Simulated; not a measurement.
# Run report: GdCo₃, single-point calculation (part 1 of 2)

- system: GdCo₃ (Pm-3m, 8 atoms in the cell)
- method: DFT PBE+U, scalar-relativistic, plane waves, PAW, Ueff = 6 eV on Gd f, spin-polarised

The structure was built on a prototype by a generator; it need not be a known phase. It belongs to a series of runs on one base structure; here: antiferromagnetic, doubled cell, propagation vector (0, 0, 1/2). Figures and captions count atoms from 1; the log counts them from 0 in places.

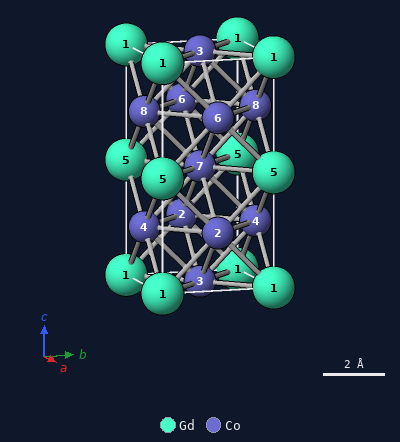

**Figure 1.** The structure as given in the input (ball-and-stick view of the cell of the calculation, seen slightly off an axis; atoms are numbered from 1 in the order of the input). An atom can appear more than once, as a periodic image. Near neighbours in the periodic cell (some may lie outside the picture): Gd has 12 Co at 2.75 Å; Co has 8 Co at 2.75 Å and 4 Gd at 2.75 Å.

The input
```yaml
crystal:
  lattice:
    - [3.8930853298, 0.0, 0.0]
    - [0.0, 3.8930853298, 0.0]
    - [0.0, 0.0, 7.7861706596]
  atoms:
    - { symbol: Gd, position: [0.0, 0.0, 0.0], spin: 7.0 }
    - { symbol: Co, position: [0.0, 0.5, 0.25], spin: 1.5 }
    - { symbol: Co, position: [0.5, 0.5, 0.0], spin: 1.5 }
    - { symbol: Co, position: [0.5, 0.0, 0.25], spin: 1.5 }
    - { symbol: Gd, position: [0.0, 0.0, 0.5], spin: -7.0 }
    - { symbol: Co, position: [0.0, 0.5, 0.75], spin: -1.5 }
    - { symbol: Co, position: [0.5, 0.5, 0.5], spin: -1.5 }
    - { symbol: Co, position: [0.5, 0.0, 0.75], spin: -1.5 }
basis:
  ecutwfc: 420
  ecutrho_ratio: 4
kpoints:
  mp_grid: { grid: [8, 8, 4] }
hamiltonian:
  xc: pbe
  hubbard: { sites: [{ species: Gd, l: f, u_eff: 6.0 }] }
scf:
  occupations: { method: gaussian, width: 0.05 }
  lower_state_search: "off"
output:
  forces: true
  stress: true
  eigenvalues: true
  populations: true
  hubbard: { sites: [{ species: Gd, l: f }] }
  write_density: true
  write_potential: true
  elf: true
  volumetric_format: npy
magnetization:
  spin_polarized: true
checkpoint:
  read: start.run
  write: ck
  compress: false
  write_wavefunctions: false
  write_every: 100000
```

Launched with:
```bash
dft run input.yaml --threads 2 --pin off --max-ram 2662MiB --backend cpu --events-out ev --progress --plain --runs-dir out
```

Log
```
Gd: projections on atomic orbitals take those of the free atom [Kr 4d10] 4f7 5s2 5p6 5d1 6s2, of charge +0.00 (hamiltonian.pseudopotentials.projection_atoms); the dataset's partial waves leave at most 2.5e-4 of an orbital's norm unspanned inside its sphere
Co: projections on atomic orbitals take those of the free atom [Ne] 3s2 3p6 3d7 4s2, of charge +0.00 (hamiltonian.pseudopotentials.projection_atoms); the dataset's partial waves leave at most 1.4e-6 of an orbital's norm unspanned inside its sphere
Engine: dft, aarch64-unknown-linux-gnu
Pseudopotentials: kind: paw
Pseudopotential: Gd, paw, valence charge 18, recommended cutoff 420 eV (normal), Gd.paw
Pseudopotential: Co, paw, valence charge 17, recommended cutoff 420 eV (normal), Co.paw
Functional definition: PBE
  parameter kappa = 0.804
  parameter beta = 0.06672455060314922
  exchange = pbe_x(kappa = kappa, mu = beta*pi^2/3)
  correlation = pbe_c(beta = beta)
Crystal: 8 atoms, lattice volume = 118.008 Å³
Basis set: ecut = 420 eV, 2355 PW (Γ), exchange–correlation on 54×54×108 points (8 copies of the dense FFT grid, shifted against one another)
Bands: 97, of which v1, the nominal top of the filled ones, is band 69 counted from 1 (68 counted from 0)
Symmetry: 8 space group operations
Space group: P4mm (ITA 99), of the structure as read, at distance tolerance 4.9e-5 Å
Magnetic group: BNS 99.168 (UNI 828), of the structure as read, at distance tolerance 4.9e-5 Å
k-points: 45 of 256 (time reversal used)
Non-local potential: Gd, projectors of the file, l = 0: 3, l = 1: 2, l = 2: 2, l = 3: 3
Non-local potential: Co, projectors of the file, l = 0: 3, l = 1: 2, l = 2: 3, l = 3: 1
PAW form: soft (Blöchl's): semilocal exchange-correlation on the pseudo side does not see the compensation charge
PAW one-centre angular grid: Gd, 590 points (default); XC on 64 Gauss nodes
PAW one-centre angular grid: Co, 590 points (default); XC on 64 Gauss nodes
Initial density: read from a saved state, or passed on in memory by an earlier SCF of this step, an earlier step, the calling program or the single point that the run made first
Stability of the state it starts from, as read at its close in the collinear treatment: not read negative (Ritz values of 1 − χ₀K, real part plus size of imaginary part, from 0.10 to 0.13, by its mixing steps under the symmetry group of the SCF that read it); its run was given moments
Starting moments: Σ|m| = 23 μB on 8 of 8 sites; this step starts from the density that it was given
Initial wavefunctions: pseudopotential atomic-orbital guess
Functional: x = pbe(κ = 0.804, μ = 0.2195149727645171), c = pbe(β = 0.06672455060314922)
the translation (0, 0, 0.5) carries every atom to within crystal.symmetry.tolerance of an atom of its element with the starting moment reversed, but both spin channels are solved: the run starts from a saved state that isn't shown to keep it, or this solve from the single point that its walk made first
iter 1 solved again at ethr=1.92e-5 eV; its pass at ethr=3.10e-3 eV (dr2=2.64e-2 eV) is discarded
SCF iter   1: F=—  HF=-49418.626304 eV  |F-HF|=—  |Δ(HF+E_count)|=         —  Δρ=3.85e-3 (↑3.84e-3 ↓3.85e-3)  dr2=2.66e-2  dr2_m=7.84e-3  M=0.000 μB ∫|m|=20.437 μB  β_m=0.30  ethr=1.92e-5  ⟨swp⟩=3.0  Hψ=50083  notcnv=0
preconditioner: auto → Kerker (q_TF=auto, 2.800 Å⁻¹)  [metal: Δε(μ)=0.003 eV  Ē_g=9.595 eV  σ=0.050 eV  W_gap=0.03  n_scr=46 (ndim 8)  ℏωp=31.7 eV  f_vac=0.000  D(μ)=11.53/eV (n_scr^D=150)]
spin=Collinear: Kerker preconditioning applied to the charge; magnetization (m = ρ↑ − ρ↓) channel mixes plain (no charge-response kernel on spin).
SCF iter   2: F=—  HF=-49418.624888 eV  |F-HF|=—  |Δ(HF+E_count)|=   1.42e-3  Δρ=2.57e-3 (↑2.57e-3 ↓2.57e-3)  dr2=2.48e-3  dr2_m=5.88e-3  M=-0.000 μB ∫|m|=20.440 μB  β_m=0.36  ethr=1.92e-5  ⟨swp⟩=2.0  Hψ=12581  notcnv=0
SCF iter   3: F=—  HF=-49418.625587 eV  |F-HF|=—  |Δ(HF+E_count)|=   7.00e-4  Δρ=2.22e-3 (↑2.18e-3 ↓2.22e-3)  dr2=1.20e-2  dr2_m=2.04e-3  M=0.001 μB ∫|m|=20.452 μB  β_m=0.36  ethr=1.80e-6  ⟨swp⟩=2.0  Hψ=12256  notcnv=0
SCF iter   4: F=—  HF=-49418.628995 eV  |F-HF|=—  |Δ(HF+E_count)|=   3.41e-3  Δρ=6.53e-3 (↑6.49e-3 ↓6.53e-3)  dr2=1.16e-1  dr2_m=1.53e-2  M=-0.002 μB ∫|m|=20.500 μB  β_m=0.05  ethr=1.80e-6  ⟨swp⟩=2.0  Hψ=14659  notcnv=0  recentre
SCF iter   5: F=—  HF=-49418.625581 eV  |F-HF|=—  |Δ(HF+E_count)|=   3.41e-3  Δρ=1.59e-3 (↑1.58e-3 ↓1.59e-3)  dr2=1.92e-3  dr2_m=2.12e-3  M=0.000 μB ∫|m|=20.464 μB  β_m=0.15  ethr=1.80e-6  ⟨swp⟩=2.0  Hψ=11744  notcnv=0
SCF iter   6: F=—  HF=-49418.626390 eV  |F-HF|=—  |Δ(HF+E_count)|=   8.09e-4  Δρ=9.08e-4 (↑7.88e-4 ↓9.08e-4)  dr2=4.99e-4  dr2_m=6.09e-4  M=-0.000 μB ∫|m|=20.501 μB  β_m=0.21  ethr=1.39e-6  ⟨swp⟩=2.0  Hψ=9852  notcnv=0
SCF iter   7: F=—  HF=-49418.626704 eV  |F-HF|=—  |Δ(HF+E_count)|=   3.14e-4  Δρ=8.09e-4 (↑8.09e-4 ↓5.65e-4)  dr2=1.93e-3  dr2_m=1.10e-4  M=0.002 μB ∫|m|=20.532 μB  β_m=0.16  ethr=3.61e-7  ⟨swp⟩=2.0  Hψ=12304  notcnv=0
SCF iter   8: F=—  HF=-49418.626664 eV  |F-HF|=—  |Δ(HF+E_count)|=   3.95e-5  Δρ=1.97e-4 (↑1.97e-4 ↓1.79e-4)  dr2=3.76e-5  dr2_m=2.16e-5  M=-0.000 μB ∫|m|=20.537 μB  β_m=0.48  ethr=3.61e-7  ⟨swp⟩=1.0  Hψ=8745  notcnv=0
SCF iter   9: F=—  HF=-49418.626671 eV  |F-HF|=—  |Δ(HF+E_count)|=   7.00e-6  Δρ=3.23e-4 (↑3.00e-4 ↓3.23e-4)  dr2=3.78e-4  dr2_m=3.38e-5  M=0.007 μB ∫|m|=20.538 μB  β_m=0.48  ethr=2.72e-8  ⟨swp⟩=2.0  Hψ=12779  notcnv=0
SCF iter  10: F=—  HF=-49418.626671 eV  |F-HF|=—  |Δ(HF+E_count)|=   7.54e-7  Δρ=3.01e-4 (↑2.80e-4 ↓3.01e-4)  dr2=3.30e-4  dr2_m=2.78e-5  M=-0.007 μB ∫|m|=20.539 μB  β_m=0.47  ethr=2.72e-8  ⟨swp⟩=2.0  Hψ=11254  notcnv=0
SCF iter  11: F=—  HF=-49418.626672 eV  |F-HF|=—  |Δ(HF+E_count)|=   1.41e-6  Δρ=1.95e-4 (↑1.95e-4 ↓1.74e-4)  dr2=9.24e-5  dr2_m=1.57e-5  M=-0.003 μB ∫|m|=20.539 μB  β_m=0.74  ethr=2.72e-8  ⟨swp⟩=1.5  Hψ=8929  notcnv=0
SCF iter  12: F=—  HF=-49418.626677 eV  |F-HF|=—  |Δ(HF+E_count)|=   5.29e-6  Δρ=1.82e-4 (↑1.82e-4 ↓1.44e-4)  dr2=5.65e-5  dr2_m=1.22e-5  M=-0.000 μB ∫|m|=20.538 μB  β_m=0.80  ethr=2.72e-8  ⟨swp⟩=2.0  Hψ=11580  notcnv=0
SCF iter  13: F=—  HF=-49418.626682 eV  |F-HF|=—  |Δ(HF+E_count)|=   4.31e-6  Δρ=2.24e-4 (↑2.24e-4 ↓1.60e-4)  dr2=1.37e-4  dr2_m=7.31e-6  M=-0.000 μB ∫|m|=20.535 μB  β_m=0.69  ethr=2.72e-8  ⟨swp⟩=2.0  Hψ=13517  notcnv=0
SCF iter  14: F=—  HF=-49418.626687 eV  |F-HF|=—  |Δ(HF+E_count)|=   5.22e-6  Δρ=3.09e-4 (↑2.76e-4 ↓3.09e-4)  dr2=2.48e-4  dr2_m=2.59e-5  M=0.000 μB ∫|m|=20.534 μB  β_m=0.35  ethr=2.72e-8  ⟨swp⟩=2.0  Hψ=12205  notcnv=0
SCF iter  15: F=—  HF=-49418.626684 eV  |F-HF|=—  |Δ(HF+E_count)|=   2.46e-6  Δρ=2.16e-4 (↑2.16e-4 ↓1.75e-4)  dr2=1.52e-4  dr2_m=7.29e-6  M=0.001 μB ∫|m|=20.530 μB  β_m=0.12  ethr=2.72e-8  ⟨swp⟩=2.0  Hψ=9734  notcnv=0
SCF iter  16: F=—  HF=-49418.626682 eV  |F-HF|=—  |Δ(HF+E_count)|=   2.59e-6  Δρ=1.06e-4 (↑1.06e-4 ↓1.04e-4)  dr2=3.71e-5  dr2_m=2.37e-6  M=0.000 μB ∫|m|=20.529 μB  β_m=0.09  ethr=2.72e-8  ⟨swp⟩=1.0  Hψ=8656  notcnv=0
SCF iter  17: F=—  HF=-49418.626682 eV  |F-HF|=—  |Δ(HF+E_count)|=   4.34e-7  Δρ=6.70e-5 (↑6.70e-5 ↓6.43e-5)  dr2=1.22e-5  dr2_m=1.55e-6  M=0.000 μB ∫|m|=20.526 μB  β_m=0.26  ethr=2.69e-8  ⟨swp⟩=1.1  Hψ=8877  notcnv=0
SCF iter  18: F=—  HF=-49418.626685 eV  |F-HF|=—  |Δ(HF+E_count)|=   3.02e-6  Δρ=4.28e-5 (↑4.28e-5 ↓3.66e-5)  dr2=3.89e-6  dr2_m=7.48e-7  M=0.000 μB ∫|m|=20.516 μB  β_m=0.57  ethr=8.85e-9  ⟨swp⟩=2.0  Hψ=14632  notcnv=0
SCF iter  19: F=—  HF=-49418.626686 eV  |F-HF|=—  |Δ(HF+E_count)|=   1.06e-6  Δρ=4.03e-5 (↑3.28e-5 ↓4.03e-5)  dr2=4.62e-6  dr2_m=2.81e-7  M=0.001 μB ∫|m|=20.510 μB  β_m=0.69  ethr=2.82e-9  ⟨swp⟩=2.0  Hψ=14472  notcnv=0
SCF iter  20: F=—  HF=-49418.626688 eV  |F-HF|=—  |Δ(HF+E_count)|=   1.45e-6  Δρ=1.31e-4 (↑1.31e-4 ↓1.20e-4)  dr2=6.88e-5  dr2_m=3.96e-6  M=-0.003 μB ∫|m|=20.510 μB  β_m=0.42  ethr=2.82e-9  ⟨swp⟩=2.0  Hψ=11161  notcnv=0  recentre
SCF iter  21: F=—  HF=-49418.626686 eV  |F-HF|=—  |Δ(HF+E_count)|=   1.42e-6  Δρ=1.62e-5 (↑1.51e-5 ↓1.62e-5)  dr2=8.46e-7  dr2_m=7.09e-8  M=0.000 μB ∫|m|=20.510 μB  β_m=0.54  ethr=2.82e-9  ⟨swp⟩=2.0  Hψ=10592  notcnv=0
SCF iter  22: F=—  HF=-49418.626686 eV  |F-HF|=—  |Δ(HF+E_count)|=   4.43e-8  Δρ=1.08e-5 (↑1.08e-5 ↓5.95e-6)  dr2=2.14e-7  dr2_m=2.86e-8  M=0.000 μB ∫|m|=20.510 μB  β_m=0.77  ethr=6.13e-10  ⟨swp⟩=1.2  Hψ=9064  notcnv=0
SCF iter  23: F=—  HF=-49418.626686 eV  |F-HF|=—  |Δ(HF+E_count)|=   9.43e-9  Δρ=8.09e-6 (↑8.09e-6 ↓3.59e-6)  dr2=1.34e-7  dr2_m=8.87e-9  M=0.000 μB ∫|m|=20.510 μB  β_m=0.89  ethr=1.55e-10  ⟨swp⟩=1.4  Hψ=8868  notcnv=0
SCF iter  24: F=—  HF=-49418.626686 eV  |F-HF|=—  |Δ(HF+E_count)|=   4.99e-8  Δρ=2.45e-5 (↑2.45e-5 ↓2.05e-5)  dr2=2.21e-6  dr2_m=7.38e-8  M=0.000 μB ∫|m|=20.510 μB  β_m=0.53  ethr=7.25e-11  ⟨swp⟩=8.8  Hψ=53222  notcnv=0  recentre
SCF iter  25: F=-49418.626686 eV  HF=-49418.626686 eV  |F-HF|=5.32e-8  |Δ(HF+E_count)|=   5.23e-8  Δρ=4.08e-6 (↑4.08e-6 ↓3.73e-6)  dr2=5.87e-8  dr2_m=1.54e-9  M=-0.000 μB ∫|m|=20.510 μB  ethr=7.25e-11  ⟨swp⟩=6.8  Hψ=52728  notcnv=0
SCF 1 converged in 25 iterations: F = -49418.626686 eV  dr2 = 5.87e-8
  greatest PAW one-centre occupation: 1.001 electrons in one spin orbital (limit 2), on the Co atom at site 7 (counted from 0), in its partial waves of l = 1
```

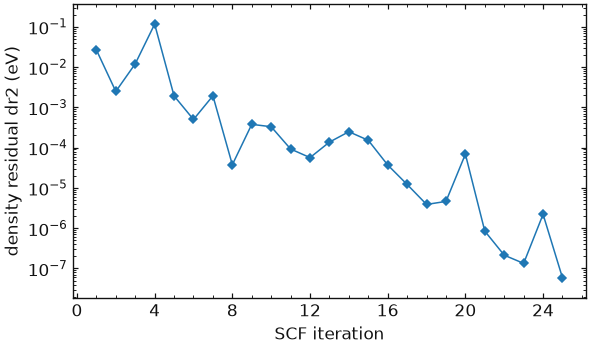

**Figure 2.** Convergence of the self-consistent field: density residual dr2 against the SCF iteration. The residual falls unevenly and jumps up by a factor of two or more 7 times on the way down.

```
SCF converged after 25 iterations
Magnetization: -0.0000 μB (69.0000 up, 69.0000 down)
Absolute magnetization: 20.5120 μB (∫|ρ↑−ρ↓|, with the PAW one-centre terms)
Spin contamination: 9.6169 ħ² per cell (⟨S²⟩ above its minimum at these occupations)
Per-site moments (μB) at R_I (Å): [(6.993545682027471, 1.1355411525312717), (1.2067780767416787, 1.1355411525312717), (0.5335744445550165, 1.1355411525312717), (1.206778076741678, 1.1355411525312717), (-6.993547489136741, 1.1355411525312717), (-1.206780804816153, 1.1355411525312717), (-0.5335707002072225, 1.1355411525312717), (-1.2067808048161515, 1.1355411525312717)]
Free energy (F): -49418.626686 eV
Harris-Foulkes:  -49418.626686 eV  (|F-HF|=5.32e-8)
Internal energy: -49418.611546 eV  (E = F + TS)
E sigma→0 (E₀):  -49418.619116 eV
Entropy (-TS):   -0.015140 eV (-1.892 meV/atom)
Fermi energy:    16.770287 eV
--- Per-component energies (eV) ---
  E_band       = -1502.777089
  E_kinetic    = 3546.493095
  E_local      = -21915.662874  (includes V_loc(G=0)·N_el)
  E_nonlocal   = 3318.749651
  E_hartree    = 9248.725573
  E_xc         = -1421.551145
  E_vxc        = -1738.019309  (∫ρ·V_xc dr)
  E_hubbard    = 0.334485  (on-site DFT+U / exact-exchange correction)
  E_vhub       = -41.599810  (the Hubbard potential's part of the band-sum identity)
  E_paw        = -22004.743886  (= ΣΔE_a)
  E_vpaw       = -3170.210086  (= ΣTr[D̂ρ^β])
  E_aug_tail   = 0.000509  (compensation charges beyond the density's cutoff)
  E_ewald      = -20190.956955
  E_smearing   = -0.015140  (= −TS)
  E_closure    = -0.000000  (closes the sum)
  Σ components = -49418.626686   (vs F -49418.626686, Δ=0.00e0)
--- Forces (eV/Å), atoms counted from 1 ---
  atom   1  Gd     0.00000000     0.00000000    -0.11118056
  atom   2  Co     0.00000000     0.00000000    -0.06042061
  atom   3  Co    -0.00000000     0.00000000     0.23204785
  atom   4  Co     0.00000000     0.00000000    -0.06042061
  atom   5  Gd     0.00000000     0.00000000    -0.11125962
  atom   6  Co     0.00000000     0.00000000    -0.06040428
  atom   7  Co    -0.00000000     0.00000000     0.23203980
  atom   8  Co     0.00000000     0.00000000    -0.06040428
  max |Σ_I F_I| component: 2.31e-6 eV/Å
--- Stress (GPa, compression-positive) ---
       -2.184401       0.000000      -0.000000
        0.000000      -2.184401       0.000000
       -0.000000       0.000000       1.069185
  P = ⅓ Tr σ = -1.0999 GPa (-10.999 kbar)
--- Band table (eV; the first three rows and the last of 90) ---
  k-point 0 ↑: bands = ["-78.4471", "-78.4378", "-77.7795", "-77.1797", "-77.0304", "-77.0207", "-41.8310", "-41.8310", "-41.7241", "-41.7123", "-41.6446", "-41.6446", "-41.2368", "-41.0051", "-41.0051", "-40.4978", "-40.4978", "-40.4967", "-40.3670", "-40.3670", "-40.3628", "-40.3542", "-40.3086", "-40.3086", "-27.0317", "-23.9547", "-4.6703", "-4.5139", "-4.5139", "-2.4733", "-2.3001", "-2.3001", "9.9558", "10.2581", "10.2643", "10.2807", "10.2807", "10.3005", "10.3156", "10.3156", "12.6118", "12.6817", "12.9509", "13.0433", "13.8849", "13.8891", "13.9359", "13.9359", "14.2167", "14.7489", "14.7814", "15.1624", "15.1624", "15.1946", "15.2636", "15.2636", "15.5278", "15.5278", "15.7539", "15.8126", "15.8852", "15.9390", "16.1708", "16.3347", "16.3347", "16.4458", "16.8490", "16.9988", "17.3060", "17.3060", "17.4377", "17.6596", "18.8142", "18.8142", "19.3392", "19.9328", "20.0432", "20.0432", "20.0508", "20.0954", "21.2516", "21.3783", "21.3783", "21.5251", "21.7528", "21.7690", "21.7690", "22.3290", "22.6387", "23.1577", "23.1577", "23.5797", "24.6189", "25.4233", "25.4233", "26.3898", "27.0075"]
```

Time and hardware: the PBE+U single point behind this (8 atoms in its input) took 3.2 min of wall time on 2 threads of Arm Neoverse V1, with a peak memory of 1.1 GiB. The host was shared, so the time is rough. The program was a development build.
